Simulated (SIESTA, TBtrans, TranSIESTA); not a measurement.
# Transport through BN in line between two Ru chains (relaxed at zero bias, lead layers held), part 3 of 5

How does BN in line between two Ru chains (relaxed at zero bias, lead layers held) carry current as the voltage rises? The current runs along the third cell vector; the first and last atoms are layers of the leads.

SIESTA 5.4.2, TranSIESTA 5.4.2 and TBtrans 5.4.2; PBE, numerical atomic orbitals (DZP), PseudoDojo norm-conserving files converted to PSML; Green functions with half-infinite leads (the session's first sound run).

So far, transmission at the Fermi level: step 5 (transmission at zero bias, case first run) 0.906. Also open channels of the lead: step 5 6.00.

**6. Self-consistent junction under bias, case first run, bias 0.3 V**

This step: PBE, numerical atomic orbitals (DZP), PseudoDojo norm-conserving files converted to PSML; open system by non-equilibrium Green functions (TranSIESTA 5.4.2).

The lower lead's level is set to +0.15 eV and the upper one's to -0.15 eV. The run starts from the density of the voltage before, since a large jump in bias often fails to converge.

DEV.fdf reads:

```
SystemLabel DEV
NumberOfAtoms 14
NumberOfSpecies 3
%block ChemicalSpeciesLabel
  1 44 Ru
  2 5 B
  3 7 N
%endblock ChemicalSpeciesLabel
LatticeConstant 1.0 Ang
%block LatticeVectors
  9.000000 0.000000 0.000000
  0.000000 9.000000 0.000000
  0.000000 0.000000 29.625000
%endblock LatticeVectors
AtomicCoordinatesFormat Ang
%block AtomicCoordinatesAndAtomicSpecies
  4.500000 4.500000 1.125000 1
  4.500000 4.500000 3.375000 1
  4.500000 4.500000 5.625000 1
  4.500000 4.500000 7.875000 1
  4.500000 4.500000 10.054979 1
  4.500000 4.500000 12.205525 1
  4.500000 4.500000 14.241594 2
  4.500000 4.500000 15.556855 3
  4.500000 4.500000 17.407377 1
  4.500000 4.500000 19.525904 1
  4.500000 4.500000 21.750000 1
  4.500000 4.500000 24.000000 1
  4.500000 4.500000 26.250000 1
  4.500000 4.500000 28.500000 1
%endblock AtomicCoordinatesAndAtomicSpecies
XC.Functional GGA
XC.Authors PBE
PAO.BasisSize DZP
PAO.EnergyShift 0.01 Ry
PAO.SplitNorm 0.15
Mesh.Cutoff 300 Ry
ElectronicTemperature 300 K
Spin non-polarized
MaxSCFIterations 120
SCF.MustConverge true
SCF.DM.Tolerance 0.002
SCF.H.Tolerance 0.03 eV
TS.SCF.DM.Tolerance 0.0001
TS.SCF.H.Tolerance 3.675e-04 Ry
SCF.Mixer.Method Pulay
SCF.Mixer.Weight 0.1
SCF.Mixer.History 4
WriteMullikenPop 1
%block kgrid.MonkhorstPack
  1 0 0 0.0
  0 1 0 0.0
  0 0 6 0.0
%endblock kgrid.MonkhorstPack
%block TS.Elecs
  Left
  Right
%endblock TS.Elecs
%block TS.Elec.Left
  HS ELEC.TSHS
  DM-init bulk
  chemical-potential Left
  semi-inf-direction -A3
  electrode-position 1
  bulk true
  Eta 0.0001 eV
  Out-of-core true
  tbt.Out-of-core false
%endblock TS.Elec.Left
%block TS.Elec.Right
  HS ELEC.TSHS
  DM-init bulk
  chemical-potential Right
  semi-inf-direction +A3
  electrode-position end -1
  bulk true
  Eta 0.0001 eV
  Out-of-core true
  tbt.Out-of-core false
%endblock TS.Elec.Right
%block TS.ChemPots
  Left
  Right
%endblock TS.ChemPots
%block TS.ChemPot.Left
  mu V/2
  contour.eq
    begin
      C-Left
      T-Left
    end
%endblock TS.ChemPot.Left
%block TS.Contour.C-Left
  part circle
  from -100.0 eV + V/2 to -10 kT + V/2
  points 40
  method g-legendre
%endblock TS.Contour.C-Left
%block TS.Contour.T-Left
  part tail
  from prev to inf
  points 10
  method g-fermi
%endblock TS.Contour.T-Left
%block TS.ChemPot.Right
  mu -V/2
  contour.eq
    begin
      C-Right
      T-Right
    end
%endblock TS.ChemPot.Right
%block TS.Contour.C-Right
  part circle
  from -100.0 eV - V/2 to -10 kT - V/2
  points 40
  method g-legendre
%endblock TS.Contour.C-Right
%block TS.Contour.T-Right
  part tail
  from prev to inf
  points 10
  method g-fermi
%endblock TS.Contour.T-Right
TS.Elecs.Neglect.Principal true
TS.Contours.Eq.Pole 2.5 eV
%block TS.Contours.nEq
  neq
%endblock TS.Contours.nEq
%block TS.Contour.nEq.neq
  part line
  from -|V|/2 - 5 kT to |V|/2 + 5 kT
  delta 0.02 eV
  method mid-rule
%endblock TS.Contour.nEq.neq
SaveElectrostaticPotential true
DM.UseSaveDM true
SolutionMethod transiesta
TS.Voltage 0.3 eV
TS.SCF.dQ.Converge false
TS.Contours.nEq.Eta 0.005 eV
```

The run is started by

```console
> OMP_NUM_THREADS=1 mpirun -n 4 siesta DEV.fdf > main.scf0.3.out
```

The log of the run:

```text
[set-up: chosen lines alone; mixer, timer, moment and ruler lines and repeats of a warning are left out throughout]
                           *  WELCOME TO SIESTA  *
reinit: Reading from file DEV.fdf
reinit: System Label: DEV
Semicore shell(s) with  8 electrons included in the valence for Ru
# WARNING: This information might be incomplete!
siesta: System type = chain
initatomlists: Number of atoms, orbitals, and projectors:     14   254   232
redata: Spin configuration                          = none
redata: Mesh Cutoff                                 =   300.0000 Ry
redata: Max. number of SCF Iter                     =      120
Total number of electrons:   200.000000
siesta: k-grid: Number of k-points = 4
ts: Voltage                                         =    0.3000 Volts
ts: Electronic temperature                          =  300.000000 K
ts: Solution method                                 =    BTD
ts:           >> Electrodes <<
ts: >> Left
ts:   Semi-infinite direction for electrode         = negative wrt. E3
ts:   Chemical shift                                =    0.150000 eV
ts:   Electronic temperature                        =  300.000000 K
ts:   Bulk H, S in electrode region                 =    T
ts: >> Right
ts:   Semi-infinite direction for electrode         = positive wrt. E3
ts:   Chemical shift                                =   -0.150000 eV
ts:   Electronic temperature                        =  300.000000 K
ts:   Bulk H, S in electrode region                 =    T
ts:            >> Residual contour <<
ts:    Number of poles                              =   16
ts:    Number of poles                              =   16
ts:          >> Equilibrium contour <<
ts:         >> non-Equilibrium contour <<
 Left principal cell is perfect!
 Right principal cell is perfect!
Attempting to read DM, EDM from TSDE file... Succeeded...
                     *  WELCOME TO TRANSIESTA  *
InitMesh: MESH = 96 x 96 x 320 = 2949120
InitMesh: Mesh cutoff (required, used) =   300.000   314.456 Ry
[...]
transiesta: Charge distribution, target =    200.00000
Total charge                  [Q]  :    200.01484
Device                        [D]  :     71.29851
Left                          [E1] :    63.09309
Left                 / device [C1] :     0.79374
Right                         [E2] :    63.09309
Right                / device [C2] :     0.82951
Other                         [O]  :      0.90691
Excess charge                [dQ]  :  1.48369E-02
ts-q:         D        E1        C1        E2        C2         dQ
ts-q:    71.348    63.093     0.836    63.093     0.770  0.472E-01
[...]
iscf     Eharris(eV)        E_KS(eV)     FreeEng(eV)     dDmax    Ef(eV) dHmax(eV)
ts-scf:    1   -42080.811152   -42110.563736   -42110.563736  0.292436 -4.429842 14.714380
ts-q:    68.471    63.093    -0.471    63.093     0.973 -0.393E+01
ts-scf:    2   -40720.793553   -41703.878136   -41703.878136  1.745077 -4.429842 96.795383
ts-q:    75.262    63.093     0.866    63.093     0.928  0.415E+01
ts-scf:    3   -42043.808528   -42106.440032   -42106.440032  1.722157 -4.429842 42.604589
ts-q:    71.524    63.093     0.817    63.093     0.833  0.267E+00
ts-scf:    4   -42083.573228   -42111.738741   -42111.738741  0.607922 -4.429842 16.870971
ts-q:    71.690    63.093     0.822    63.093     0.830  0.435E+00
ts-scf:    5   -42130.597774   -42123.804971   -42123.804971  0.283344 -4.429842 11.891096
ts-q:    70.416    63.093     0.794    63.093     0.793 -0.904E+00
ts-scf:    6   -42023.357720   -42098.285392   -42098.285392  0.721761 -4.429842 29.225823
ts-q:    71.130    63.093     0.806    63.093     0.827 -0.145E+00
ts-scf:    7   -42127.058408   -42124.423752   -42124.423752  0.580780 -4.429842  3.608481
ts-q:    71.355    63.093     0.805    63.093     0.830  0.823E-01
ts-scf:    8   -42127.269727   -42126.010105   -42126.010105  0.055739 -4.429842  1.146963
ts-q:    71.301    63.093     0.803    63.093     0.829  0.267E-01
ts-scf:    9   -42125.291735   -42125.654690   -42125.654690  0.010710 -4.429842  1.024704
ts-q:    71.050    63.093     0.790    63.093     0.828 -0.238E+00
ts-scf:   10   -42120.860652   -42123.927331   -42123.927331  0.120847 -4.429842  6.214304
ts-q:    71.207    63.093     0.800    63.093     0.824 -0.764E-01
ts-scf:   11   -42124.933973   -42125.037970   -42125.037970  0.123794 -4.429842  2.475692
ts-q:    71.562    63.093     0.800    63.093     0.830  0.285E+00
[... further lines left out ...]
ts-q:    71.298    63.093     0.797    63.093     0.825  0.133E-01
ts-scf:   25   -42125.483259   -42125.484458   -42125.484458  0.000752 -4.429842  0.025406
ts-q:    71.301    63.093     0.797    63.093     0.825  0.159E-01
ts-scf:   26   -42125.504063   -42125.494265   -42125.494265  0.000488 -4.429842  0.016038
ts-q:    71.300    63.093     0.797    63.093     0.825  0.150E-01
ts-scf:   27   -42125.491800   -42125.493032   -42125.493032  0.000254 -4.429842  0.006099
ts-q:    71.300    63.093     0.797    63.093     0.825  0.150E-01
ts-scf:   28   -42125.495059   -42125.494062   -42125.494062  0.000079 -4.429842  0.007051
ts-q:    71.299    63.093     0.797    63.093     0.825  0.148E-01
ts-scf:   29   -42125.493844   -42125.493934   -42125.493934  0.000130 -4.429842  0.006249
ts-q:    71.300    63.093     0.797    63.093     0.825  0.155E-01
ts-scf:   30   -42125.505873   -42125.499905   -42125.499905  0.000129 -4.429842  0.009808
ts-q:    71.299    63.093     0.797    63.093     0.825  0.146E-01
ts-scf:   31   -42125.497138   -42125.498525   -42125.498525  0.000239 -4.429842  0.009128
ts-q:    71.300    63.093     0.797    63.093     0.825  0.151E-01
ts-scf:   32   -42125.495835   -42125.497188   -42125.497188  0.000220 -4.429842  0.004138
ts-q:    71.300    63.093     0.797    63.093     0.825  0.151E-01
ts-scf:   33   -42125.506706   -42125.501954   -42125.501954  0.000160 -4.429842  0.005313
ts-q:    71.300    63.093     0.797    63.093     0.825  0.151E-01
ts-scf:   34   -42125.500579   -42125.501253   -42125.501253  0.000185 -4.429842  0.005601
ts-q:    71.299    63.093     0.797    63.093     0.825  0.147E-01
ts-scf:   35   -42125.498515   -42125.499893   -42125.499893  0.000084 -4.429842  0.005842
ts-q:    71.300    63.093     0.797    63.093     0.825  0.152E-01
ts-scf:   36   -42125.506168   -42125.503030   -42125.503030  0.000064 -4.429842  0.004041
SCF Convergence by DM+H criterion
max |DM_out - DM_in|         :     0.0000640696
max |H_out - H_in|      (eV) :     0.0040410300
     Q(TS) - Q(dev)          :     0.0151983797
SCF cycle converged after 36 iterations
[...]
siesta: E_KS(eV) =           -33297.2567
[...]
Max    5.664368    constrained
[...]
Max    5.664368    constrained
[...]
transiesta: Charge distribution, target =    200.00000
Total charge                  [Q]  :    200.01520
Device                        [D]  :     71.29973
Left                          [E1] :    63.09309
Left                 / device [C1] :     0.79691
Right                         [E2] :    63.09309
Right                / device [C2] :     0.82547
Other                         [O]  :      0.90691
Excess charge                [dQ]  :  1.51984E-02
[...]
siesta: Final energy (eV):
siesta:  Band Struct. =   -5891.528636
siesta:       Kinetic =   11002.093512
siesta:       Hartree =   26468.111496
siesta:         Edftu =       0.000000
siesta:       Eso     =       0.000000
siesta:    Ext. field =       0.000000
siesta:         Exch. =   -5322.029644
siesta:         Corr. =    -338.046386
siesta:     Bulk bias =       0.000000
siesta:   Exch.-corr. =   -5660.076031
siesta:  Ion-electron =  -65163.030337
siesta:       Ion-ion =      55.644697
siesta:       Ekinion =       0.000000
siesta: D3 dispersion =       0.000000
siesta:         Total =  -33297.256663
ts:         E-dN  =       0.294635
ts:     Band Stru =   -2046.949841
ts:       Kinetic =    3833.246904
ts:      Ion-elec =  -66822.430097
ts:         Total =  -42125.503030
siesta:         Fermi =      -4.429842
siesta: Atomic forces (eV/Ang):
siesta:      1    0.000000    0.000000   -0.149520
siesta:      2   -0.000000    0.000000   -0.022483
siesta:      3    0.000000    0.000000    0.067123
siesta:      4   -0.000000    0.000000    4.537039
siesta:      5   -0.000000    0.000000   -5.664368
siesta:      6    0.000000   -0.000000    0.044183
siesta:      7    0.000000   -0.000000   -0.140540
siesta:      8   -0.000000    0.000000    0.207179
siesta:      9   -0.000000   -0.000000    0.061171
siesta:     10    0.000000   -0.000000    2.424986
siesta:     11    0.000000    0.000000   -1.510796
siesta:     12   -0.000000    0.000000    0.199898
siesta:     13    0.000000   -0.000000   -0.002104
siesta:     14   -0.000000   -0.000000   -0.144029
siesta: ----------------------------------------
siesta:    Tot    0.000000    0.000000   -0.092261
[...]
WARNING: BASIS_ENTHALPY and BASIS_HARRIS_ENTHALPY files are deprecated. They will be removed in future releases.
[...]
Mulliken Atomic Populations:
Atom #   charge [q] valence [e]  Species
     1     0.000000   16.000000  Ru
     2     0.000018   15.999982  Ru
     3     0.000058   15.999942  Ru
     4     0.054925   15.945075  Ru
     5    -0.108241   16.108241  Ru
     6     0.004791   15.995209  Ru
     7    -0.305405    3.305405  B
     8     0.108966    4.891034  N
     9     0.280151   15.719849  Ru
    10    -0.091182   16.091182  Ru
    11     0.039130   15.960870  Ru
    12     0.001586   15.998414  Ru
    13     0.000005   15.999995  Ru
    14    -0.000000   16.000000  Ru
--------------------
 Total    -0.015198
[...]
dhscf: Vacuum level (max, mean) =    0.361360    0.109645 eV
[...]
Job completed
Job completed
```

Run time: 38 s. Hardware: 4 MPI ranks of Arm Neoverse V1, shared host; peak memory 1.2 GiB.

This step gave:

```
excess charge of the open region : 0.0152 e
```

The potential energy less that at 0 V, bias 0.3 V oscillates, so the rows of the table below give means over windows of 2 Å about each position, cut where the curve ends. Its maxima inside the range that stand out by 2 % of the span (Å: eV): 8.0: 0.153, 10.0: 0.152, 12.2: 0.167, 18.9: -0.119, 20.1: -0.133, 24.3: -0.142. Its minima: 5.4: 0.142, 9.4: 0.144, 10.8: 0.125, 17.5: -0.160, 19.5: -0.154, 21.5: -0.151.

Electrostatic, mean over the points within 1.5 Å of the atoms' projections. The potential energy less that at 0 V, bias 0.3 V by z; means over each step:

| z (Å) | potential energy less that at 0 V, bias 0.3 V (eV) |
| --- | --- |
| 0 | 0.149 |
| 2 | 0.146 |
| 4 | 0.143 |
| 6 | 0.143 |
| 8 | 0.150 |
| 10 | 0.140 |
| 12 | 0.142 |
| 14 | 0.0311 |
| 16 | -0.0639 |
| 18 | -0.139 |
| 20 | -0.141 |
| 22 | -0.149 |
| 24 | -0.143 |
| 26 | -0.144 |
| 28 | -0.148 |

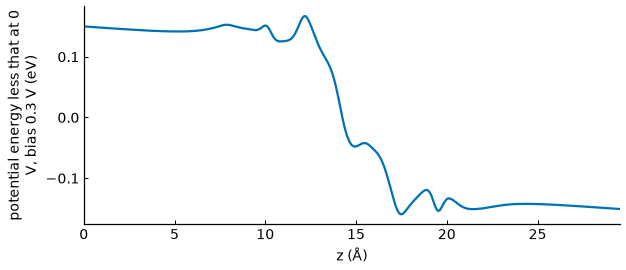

Potential energy less that at 0 V, bias 0.3 V, plotted against z.

The open region is not held to a fixed charge; it ends 0.015 electron over neutrality, which is small.

**7. Transmission and current under bias, case first run, bias 0.3 V**

This step: PBE, numerical atomic orbitals (DZP), PseudoDojo norm-conserving files converted to PSML; open system by non-equilibrium Green functions (TBtrans 5.4.2).

The transmission is formed anew from the Hamiltonian under bias, and the current is its integral weighted by the difference of the leads' Fermi functions.

TBT.fdf reads:

```
TS.Voltage 0.3 eV
%block TBT.k
  1 0 0 0.0
  0 1 0 0.0
  0 0 1 0.0
%endblock TBT.k
%block TBT.Contour.line
  from -2.0125 eV to 2.0125 eV
  delta 0.025 eV
  method mid-rule
%endblock TBT.Contour.line
TBT.T.Bulk true
TBT.DOS.Gf true
TBT.T.Eig 3
TBT.Elecs.Eta 0.0001 eV
TBT.DOS.A true
TBT.Current.Orb true
%include DEV.fdf
```

The run is started by

```console
> OMP_NUM_THREADS=1 mpirun -n 4 tbtrans TBT.fdf > main.tbt0.3.out
```

The log of the run:

```text
[set-up: chosen lines alone; mixer, timer, moment and ruler lines and repeats of a warning are left out throughout]
                           *  WELCOME TO TBtrans  *
reinit: Reading from file TBT.fdf
reinit: System Label: DEV
tbt: Number of transport k-points = 1
tbt: Electronic temperature (reference)             =  300.0000 K
tbt: Voltage                                        =    0.3000 Volts
tbt:           >> Electrodes <<
tbt: >> Left
tbt:   Chemical shift                               =    0.150000 eV
tbt:   Electronic temperature                       =  300.000000 K
tbt:   Electrode self-energy imaginary Eta          =  0.1000E-03 eV
tbt: >> Right
tbt:   Chemical shift                               =   -0.150000 eV
tbt:   Electronic temperature                       =  300.000000 K
tbt:   Electrode self-energy imaginary Eta          =  0.1000E-03 eV
ts:              >> TBtrans contour <<
 Left principal cell is perfect!
 Right principal cell is perfect!
Region (6): [A]-device
  [ 5 -- 10 ]
  [ 1 -- 4 ]
  [ 5 -- 7 ]
  [ 11 -- 14 ]
  [ 7 -- 10 ]
Region (2): [TRI] device region
tbt: [memory] sum of electrode and sparse: 1.229 MB
tbt: Estimated file size of DEV.TBT.nc: 5.006 MB
[...]
Currents (ensure entire Fermi function window):
Left -> Right, V [V] / I [A]: 0.300000     V / 0.105998E-04 A
Left -> Right, V [V] / P [W]: 0.300000     V / -.157560E-05 W
```

It took 2.8 s on 4 MPI ranks; peak memory 0.19 GiB.

This step gave:

```yaml
transmission_at_the_fermi_level: 0.9119
current: 2.12e-5 A, both spins
```

One spin; bias 0.3 V. Transmission against energy, zero at the mean Fermi level:

| energy (eV) | transmission |
| --- | --- |
| -2.0000 | 0.917 |
| -1.7500 | 0.855 |
| -1.5000 | 0.781 |
| -1.2500 | 0.753 |
| -1.0000 | 0.771 |
| -0.7500 | 0.813 |
| -0.5000 | 0.849 |
| -0.2500 | 0.881 |
| 0.0000 | 0.912 |
| 0.2500 | 0.946 |
| 0.5000 | 0.990 |
| 0.7500 | 1.05 |
| 1.0000 | 1.13 |
| 1.2500 | 1.25 |
| 1.5000 | 1.37 |
| 1.7500 | 1.50 |
| 1.9000 | 1.56 |
| 2.0000 | 0.0402 |

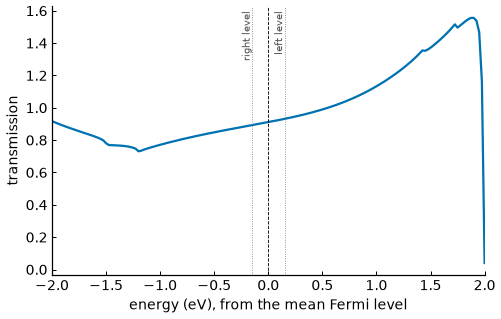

Transmission, plotted against energy.

The current is 21.2 μA for both spins, so I/V is 0.912 G0. TBtrans prints one spin, half of that. By hand: Landauer's sum over the window from -0.15 to 0.15 eV: T at five even points is 0.893, 0.902, 0.912, 0.921, 0.931, Simpson's rule gives a mean of 0.912, and I ≈ 77.48 µS × 0.912 × 0.3 V = 21.2 μA, with sharp Fermi edges.

**8. Self-consistent junction under bias, case first run, bias 0.6 V**

This step: PBE, numerical atomic orbitals (DZP), PseudoDojo norm-conserving files converted to PSML; open system by non-equilibrium Green functions (TranSIESTA 5.4.2).

The bias moves on to 0.6 V from the last converged density.

DEV.fdf, as its differences from that of step 6:

```diff
@@ -138,3 +138,3 @@
 SolutionMethod transiesta
-TS.Voltage 0.3 eV
+TS.Voltage 0.6 eV
 TS.SCF.dQ.Converge false
```

The run is started by

```console
> OMP_NUM_THREADS=1 mpirun -n 4 siesta DEV.fdf > main.scf0.6.out
```

The log of the run:

```text
[...]
initatomlists: Number of atoms, orbitals, and projectors:     14   254   232
siesta: k-grid: Number of k-points = 4
ts: Voltage                                         =    0.6000 Volts
Attempting to read DM, EDM from TSDE file... Succeeded...
InitMesh: MESH = 96 x 96 x 320 = 2949120
[...]
iscf     Eharris(eV)        E_KS(eV)     FreeEng(eV)     dDmax    Ef(eV) dHmax(eV)
[...]
ts-scf:   37   -42125.449009   -42125.445880   -42125.445880  0.000130 -4.429842  0.008161
ts-q:    71.302    63.093     0.800    63.093     0.821  0.159E-01
[...]
ts-q:    71.301    63.093     0.800    63.093     0.821  0.148E-01
ts-scf:   40   -42125.446196   -42125.446655   -42125.446655  0.000097 -4.429842  0.002565
[...]
SCF Convergence by DM+H criterion
max |DM_out - DM_in|         :     0.0000967210
max |H_out - H_in|      (eV) :     0.0025648420
     Q(TS) - Q(dev)          :     0.0148048936
SCF cycle converged after 40 iterations
Total charge                  [Q]  :    200.01480
Excess charge                [dQ]  :  1.48049E-02
siesta:         Total =  -33297.200288
siesta:         Fermi =      -4.429842
dhscf: Vacuum level (max, mean) =    0.359075    0.108720 eV
Job completed
```

Run time: 43 s. Hardware: 4 MPI ranks; peak memory 1.2 GiB.

The potential energy less that at 0 V, bias 0.6 V oscillates, so the rows of the table below give means over windows of 2 Å about each position, cut where the curve ends. Its maxima inside the range that stand out by 2 % of the span (Å: eV): 7.9: 0.305, 10.0: 0.301, 12.2: 0.333, 18.9: -0.245, 20.1: -0.272, 24.4: -0.286. Its minima: 5.3: 0.283, 9.4: 0.284, 10.8: 0.249, 17.5: -0.326, 19.5: -0.315, 21.3: -0.306.

Electrostatic, mean over the points within 1.5 Å of the atoms' projections. Table of potential energy less that at 0 V, bias 0.6 V by z; means over each step:

| z (Å) | potential energy less that at 0 V, bias 0.6 V (eV) |
| --- | --- |
| 0 | 0.298 |
| 2 | 0.292 |
| 4 | 0.285 |
| 6 | 0.286 |
| 8 | 0.297 |
| 10 | 0.278 |
| 12 | 0.282 |
| 14 | 0.0580 |
| 16 | -0.134 |
| 18 | -0.286 |
| 20 | -0.287 |
| 22 | -0.301 |
| 24 | -0.287 |
| 26 | -0.289 |
| 28 | -0.295 |

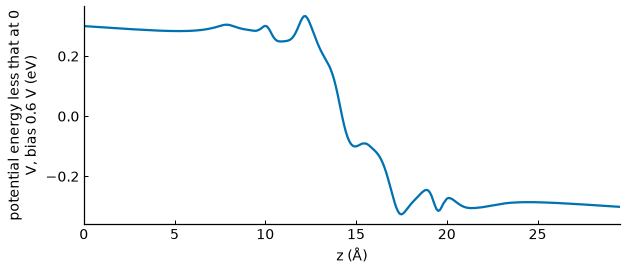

Potential energy less that at 0 V, bias 0.6 V against z.

The open region is not held to a fixed charge; it ends 0.015 electron over neutrality, which is small.

(Part 3 of 5 ends here.)

[Logs are printed without paths, hosts, clocks, repeated set-up lines and the standing remarks that a program may print on its own settings, such as how far it seeks lower states.]

[Hosts, paths, dates, database ids (printed as entryN), source tags and the programs' standing remarks are cut or masked in the printed files.]

[The hand estimate by Mott's formula is printed only where it lies within 25 % of the full integral.]
